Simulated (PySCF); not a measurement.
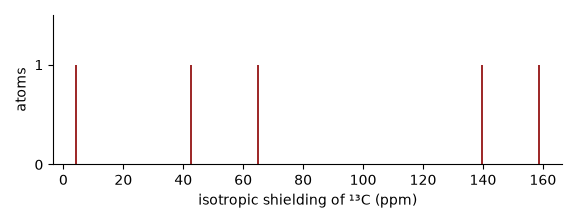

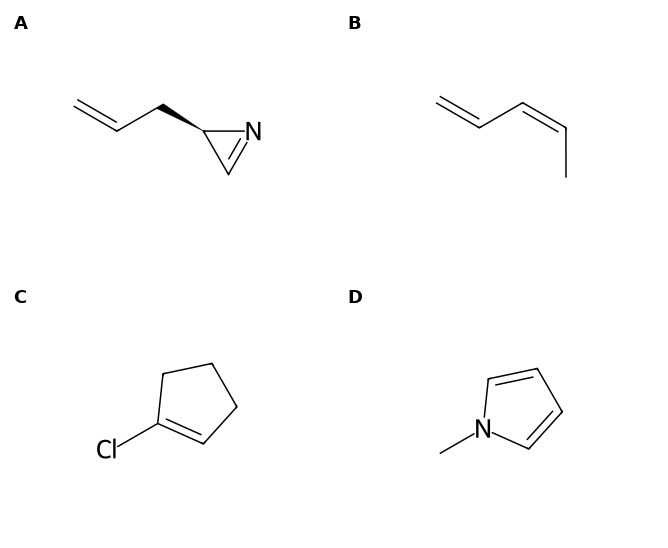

The sticks are computed shieldings of one of the molecules, for one fixed geometry (GFN2-xTB) with near-equal lines merged to their mean. Low shielding means a high chemical shift. Method: GIAO PBE0/pcSseg-1 NMR shielding, non-relativistic, gas phase (PySCF 2.14.0).

**Match the spectrum to a structure.**

A, `C=CC[C@@H]1C=N1`. Its 5 C atoms give lines at 4.3, 42.7, 65.0, 139.8, 158.6 ppm.

Timing: 4 timed runs behind this (PBE0/pcSseg-1 NMR shielding; inputs of 13 atoms) took 6.5 to 15 s of wall time each, on one thread (processor not recorded).
